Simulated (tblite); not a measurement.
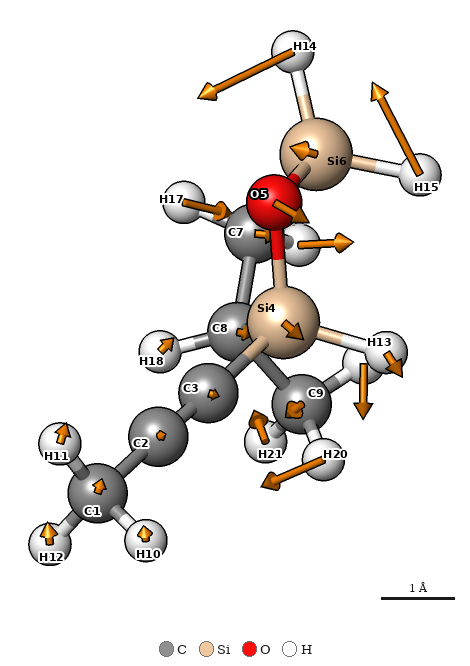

A relaxation of C$_{6}$H$_{12}$OSi$_{2}$. The starting structure is drawn; orange arrows show the displacements, at their true length. The two geometries are superimposed by the best rigid fit.

A ball-and-stick model, seen from a free direction.

Method: GFN2-xTB geometry optimisation, gas phase (tblite 0.8.0). 

> Atoms of which element are displaced furthest, and by how much?

Hydrogen: up to 1.62 Å, against 0.58 Å for oxygen.

> Describe the change and its energy.

The energy falls by 97.8 kJ/mol in 160 geometry steps. An H atom moves most after the best rigid fit: 1.62 Å. By element the largest moves are H 1.62 Å, O 0.58 Å, Si 0.45 Å, C 0.41 Å. Near-neighbour distances that change, for instance: O–Si 1.741 → 1.637 Å, C–Si 1.856 → 1.916 Å, C–C 1.500 → 1.445 Å, O–Si 1.695 → 1.645 Å. Bond angles that change, for instance: Si–O–Si 100.1° → 119.5°, Si–C–C 106.9° → 115.4°, H–C–H 114.8° → 109.0°. Among other motions, torsion angles change about C–Si by about 60°, O–Si by about 55°, C–C by about 40°. The run took 2.8 s on 1 thread of Arm Neoverse N1, on a shared host.
